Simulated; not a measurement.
```sh
dft run in.yaml --threads 2 --pin off --events-out ev --progress --plain --max-ram 4352MiB
```

```yaml
crystal:
  periodic: [false, false, false]
  atoms:
    - {symbol: C, position_ang: [-0.917395, 0.989259, -0.893472]}
    - {symbol: Si, position_ang: [0.693221, 1.001502, -0.194820]}
    - {symbol: C, position_ang: [0.766592, -0.736069, 0.701309]}
    - {symbol: H, position_ang: [-1.636392, 0.167849, -0.800846]}
    - {symbol: H, position_ang: [-1.298297, 1.830004, -1.476899]}
    - {symbol: H, position_ang: [0.952963, -0.607762, 1.775724]}
    - {symbol: H, position_ang: [1.600650, -1.335284, 0.313250]}
    - {symbol: H, position_ang: [-0.161344, -1.309508, 0.575754]}
basis:
  gaussian: {orbitals: "def2-TZVPPD.json"}
total_charge: -1
hamiltonian: {xc: pbe, dispersion: d4}
```

Describe the molecule in this file.

Formula C2H5Si(-). Its SMILES string is `C=[Si-]C`. It has no ring. This geometry has Cs symmetry. Coordination: 1 C trigonal planar; 1 Si bent; 1 C tetrahedral.

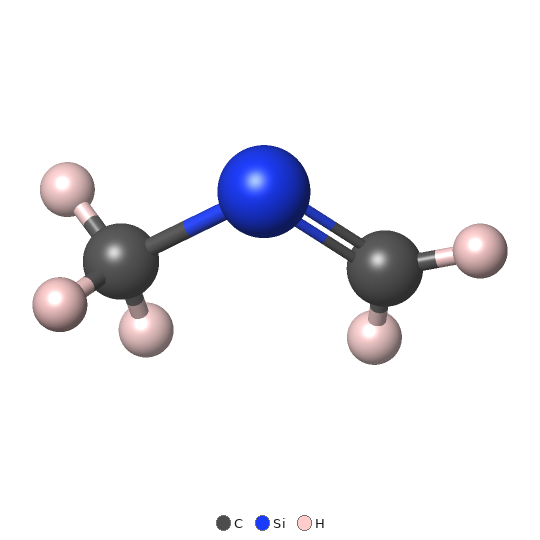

Timing: a run of the PBE-D4/def2-TZVPPD calculation behind this (8 atoms in its input) took 2.4 s on 2 threads of Arm Neoverse V2. The host was shared, and the program was a development build.
